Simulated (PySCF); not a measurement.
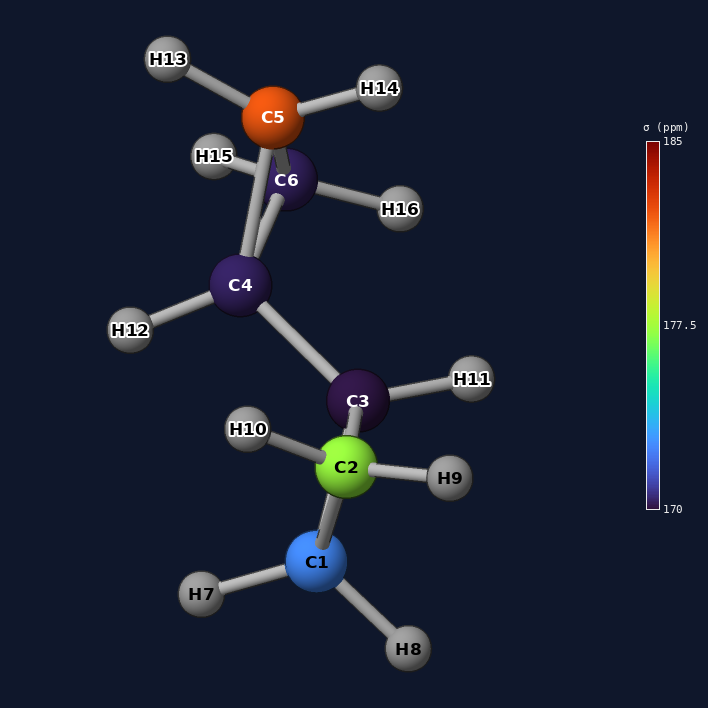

Atoms are coloured by their isotropic NMR shieldings (C only, the others grey). Geometry: a frame of a GFN2-xTB molecular-dynamics simulation, not a minimum. Properties computed with GIAO PBE0/pcSseg-1 NMR shielding, non-relativistic, gas phase (PySCF 2.14.0).

Give the isotropic NMR shieldings of the C atoms atom by atom.

| atom | σ (ppm) |
| --- | --- |
| C1 | 172.7 |
| C2 | 177.4 |
| C3 | 170.1 |
| C4 | 170.4 |
| C5 | 182.0 |
| C6 | 170.4 |

Run time: the PBE0/pcSseg-1 NMR shielding run behind this (16 atoms in its input) took 38 s of wall time on one thread (processor not recorded).
